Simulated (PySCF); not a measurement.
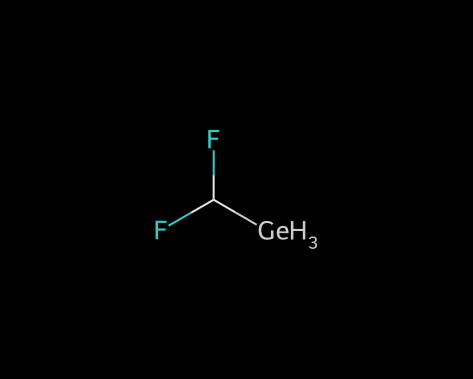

Structural formula above. Computed geometry: PBE0-D3(BJ)/def2-SVP optimisation. No frequency run is at hand to confirm it as a minimum.

What does the molecule look like in three dimensions?

The molecule is CH4F2Ge. SMILES: `F[CH](F)[GeH3]`. Among its groups: C–F bond. This geometry has Cs symmetry. Coordination: 1 C tetrahedral; 1 Ge tetrahedral.

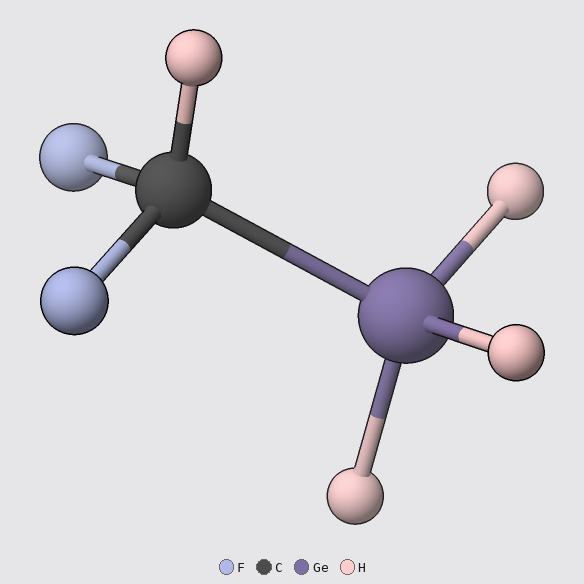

The PBE0-D3(BJ)/def2-SVP geometry optimisation behind this (8 atoms in its input) needed 11 s of wall time on one thread (processor not recorded).
